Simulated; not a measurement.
# SiPHCl (quartet): inputs that go wrong at a displaced geometry (v1)

2 inputs are run for SiPHCl (quartet) as typed; the log has to tell whether the result can be used and what must change.

Program: an electronic-structure code, Gaussian basis. Level of theory: the settings change from run to run. These are calculated values, not measurements.

26 further runs of the same task are left out: 6 for a known fault of the program, 7 that didn't finish, 13 set aside as unsound or not needed.

## (1) What is computed

The geometry is a PBE0/def2-TZVP stationary point (not a proven minimum) with its atoms shifted at random (size 0.040 Å).

4 atoms, charge 0, spin multiplicity 4.

Atoms are counted from 1 here; the program's logs count them from 0.

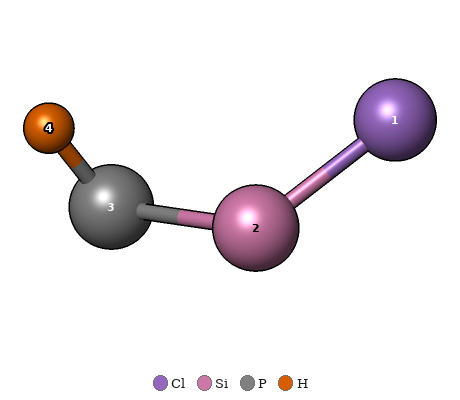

The geometry (chlorine purple, silicon pink, phosphorus grey, hydrogen orange); atoms are numbered from 1 in the order of the file.

## (2) Attempt 1

File in.yaml:

```yaml
crystal:
  periodic: [false, false, false]
  atoms:
    - {symbol: Cl, position_ang: [0.003088, -0.381777, 1.724375]}
    - {symbol: Si, position_ang: [0.003835, 0.825225, 0.046192]}
    - {symbol: P, position_ang: [-0.047938, -0.297734, -1.945661]}
    - {symbol: H, position_ang: [1.257637, -0.416446, -2.150106]}
basis:
  gaussian: {orbitals: 6-31G}
magnetization: {spin_polarized: false, initial_magnetization: 3}
hamiltonian: {pseudopotentials: {relativity: none}}
correlation: {method: mp4, electrons: valence}
```

The run is started by

```
> dft run in.yaml --threads 1 --pin off --events-out ev --progress --plain --max-ram 2393MiB
```

Output:

```text
Error: YAML parse error: error: line 12 column 23: unknown variant `mp4`, expected one of mp2, rpa, ccsd, ccsd_t, bccd, bccd_t, ccsdt, ccsdt_q, ccsdt_q_b, ccsdtq, fci, sc_nevpt2, fic_nevpt4_sd, fic_mrcisd_q, fic_mrcisd_q_relaxed
  --> <input>:12:23
   |
10 | magnetization: {spin_polarized: false, initial_magnetization: 3}
11 | hamiltonian: {pseudopotentials: {relativity: none}}
12 | correlation: {method: mp4, electrons: valence}
   |                       ^ unknown variant `mp4`, expected one of mp2, rpa, ccsd, ccsd_t, bccd, bccd_t, ccsdt, ccsdt_q, ccsdt_q_b, ccsdtq, fci, sc_nevpt2, fic_nevpt4_sd, fic_mrcisd_q, fic_mrcisd_q_relaxed
```

Wall time 0.03 s (1 thread of Arm Neoverse V2, shared host).

**Diagnosis.** The run was refused. The method's name isn't one that the program knows. Fix: name one from the list in the message.

## (3) Attempt 2

File in.yaml:

```yaml
crystal:
  periodic: [false, false, false]
  atoms:
    - {symbol: Cl, position_ang: [0.003088, -0.381777, 1.724375]}
    - {symbol: Si, position_ang: [0.003835, 0.825225, 0.046192]}
    - {symbol: P, position_ang: [-0.047938, -0.297734, -1.945661]}
    - {symbol: H, position_ang: [1.257637, -0.416446, -2.150106]}
basis:
  gaussian: {orbitals: cc-pVDZ, point_charges: [{charge: 1.00, position_ang: [4.216, -0.581, -0.707]}]}
magnetization: {spin_polarized: true, initial_magnetization: 3}
hamiltonian: {xc: {name: r2SCAN}}
correlation: {method: bccd_t, electrons: outside_noble_gas, diis_vectors: 1}
symmetry: c1
output: {forces: true}
```

Same command.

Output:

```text
Error: YAML parse error: error: line 13 column 1: unknown field `symmetry`, expected one of crystal, accuracy, basis, kpoints, hamiltonian, magnetization, projection, total_charge, correlation, batch, efield, external_charges, scf, relax, neb, saddle, md, ramp, phonons, dielectric, real_time, elastic, magnetic_configurations, gw, evaluate, workflow, output, checkpoint, execution
  --> <input>:13:1
   |
11 | hamiltonian: {xc: {name: r2SCAN}}
12 | correlation: {method: bccd_t, electrons: outside_noble_gas, diis_…
13 | symmetry: c1
   | ^ unknown field `symmetry`, expected one of crystal, accuracy, basis, kpoints, hamiltonian, magnetization, projection, total_charge, correlation, batch, efield, external_charges, scf, relax, neb, saddle, md, ramp, phonons, dielectric, real_time, elastic, magnetic_configurations, gw, evaluate, workflow, output, checkpoint, execution
14 | output: {forces: true}
   |
```

It took 0.03 s on 1 thread of Arm Neoverse V2, shared host.

What is wrong: The run was refused. The input holds a key that the program doesn't read here. Cure: remove it or spell it as the reference does.

## (4) How the runs ended

| attempt | level | ended | cause | time |
| --- | --- | --- | --- | --- |
| 1 | 'mp4'/6-31G | refused | the method's name isn't one that the program knows | 0.03 s |
| 2 | BCCD(T)/cc-pVDZ | refused | the input holds a key that the program doesn't read here | 0.03 s |

2 refused.
